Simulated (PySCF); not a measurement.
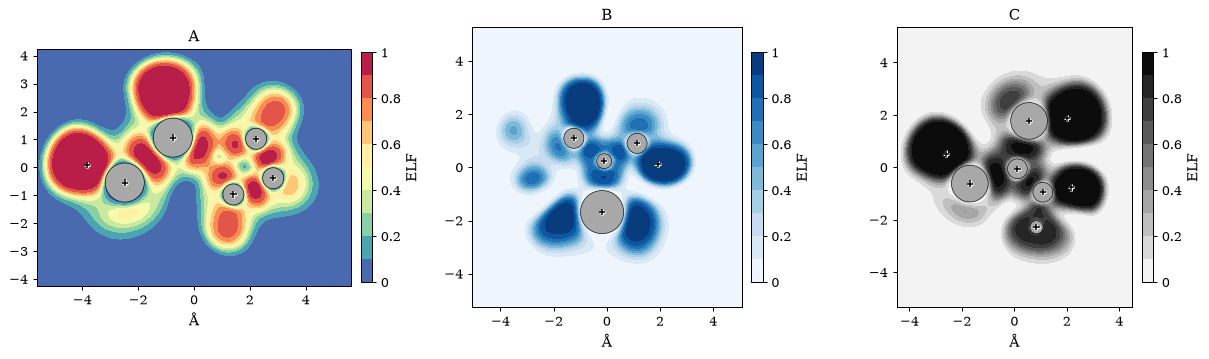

The electron localisation function of 3 systems, each on a plane through atoms (crosses mark nuclei in the plane; grey discs cover the cores).

Method: PBE0/pcSseg-1, SCF density, gas phase, non-relativistic in PySCF 2.14.0.

System 1: C4H13FOSi3, the plane of atoms C4, Si3 and H14. Geometry: GFN2-xTB.

```xyz
22

C    -2.2888    1.5826   -0.1561
O    -1.4846    0.9990   -1.1374
Si   -1.2227   -0.5768   -1.4366
C    -0.4308   -1.4307    0.0636
C    -1.1661   -1.7208    1.1208
F    -2.4988   -1.4620    1.1789
Si    1.4223   -1.7930    0.1030
Si    2.6525    0.1705    0.0403
C     1.5873    1.6791    0.4898
H    -2.0110    1.2311    0.8404
H    -2.1504    2.6637   -0.2058
H    -3.3409    1.3447   -0.3261
H    -2.4551   -1.2862   -1.7850
H    -0.2587   -0.4325   -2.5172
H    -0.8369   -2.1820    2.0431
H     1.6693   -2.6207    1.2967
H     1.6751   -2.6718   -1.0488
H     3.7919    0.1355    0.9749
H     3.2429    0.4172   -1.2848
H     2.1517    2.6047    0.4191
H     1.2057    1.6064    1.5052
H     0.7356    1.7612   -0.1789
```

System 2: C4H12AlClO, the plane of atoms C2, O3 and Al5. Geometry: GFN2-xTB.

```xyz
19

C    -1.3328    1.5122   -0.0431
C    -1.5727    0.0490   -0.3663
O    -0.3617   -0.6906   -0.2028
C    -0.5325   -1.9736    0.3676
Al    1.3509   -0.1367   -0.8637
C     2.1555    1.0804    0.5693
Cl    2.2621   -0.4157    1.5712
H    -1.0059    1.6164    0.9890
H    -2.2500    2.0780   -0.1857
H    -0.5567    1.9030   -0.6981
H    -1.9147   -0.0640   -1.4008
H    -2.3348   -0.3661    0.3029
H    -0.9137   -1.8947    1.3898
H     0.4527   -2.4403    0.3849
H    -1.2107   -2.5803   -0.2377
H     1.9906   -1.5402   -1.0913
H     0.8877    0.6376   -2.1290
H     1.6861    1.8311    1.2094
H     3.1907    1.4037    0.4271
```

System 3: C4H14Si4 (SMILES C1CC([SiH]2[SiH2][SiH2][SiH2]2)C1), the plane of atoms C2, C1 and C8. Geometry: PBE0-D3(BJ)/def2-SVP.

```
atom    x (Å)    y (Å)    z (Å)
   C  -2.4156   0.7558  -1.1389
   C  -2.2494   0.8177   0.3906
   C  -1.3011  -0.4047   0.2979
  Si   0.2267  -0.5070   1.4076
  Si   1.8433  -1.9775   0.4942
  Si   2.7709  -0.1342  -0.6638
  Si   1.7285   1.2649   0.9347
   C  -1.1314  -0.0907  -1.2098
   H  -3.3011   0.1672  -1.4249
   H  -2.4353   1.7063  -1.6934
   H  -3.1475   0.7160   1.0180
   H  -1.7127   1.7287   0.7030
   H  -1.8792  -1.3371   0.4189
   H  -0.1532  -0.7104   2.8423
   H   2.8031  -2.4523   1.5421
   H   1.3717  -3.1519  -0.3055
   H   2.1342   0.0175  -2.0112
   H   4.2568  -0.0601  -0.8188
   H   2.6634   1.4798   2.0855
   H   1.1875   2.5891   0.4917
   H  -0.2467   0.5375  -1.4063
   H  -1.1026  -0.9424  -1.9061
```

Match each panel to its system.

Answer. Panel A is system 3, C4H14Si4: the plane holds C, Si and H. C–C (1.54 Å): the ELF peaks at about 0.95 between the atoms; a covalent bond. Panel B is system 2, C4H12AlClO: the plane holds C, O, Al and H. C–O (1.41 Å): the ELF peaks at about 0.90 between the atoms: a polar covalent bond. Panel C is system 1, C4H13FOSi3: the plane holds Si, C, F and H. C–C (1.32 Å): the ELF peaks at about 0.90 between the atoms: a short, multiple covalent bond.

Timing: 3 timed runs behind this (PBE0/pcSseg-1 NMR shielding; inputs of 19 to 22 atoms) needed 34 to 76 s of wall time each, on one thread of Arm Neoverse V1 or Arm Neoverse V2. The hosts were shared with other jobs, which can slow a run.
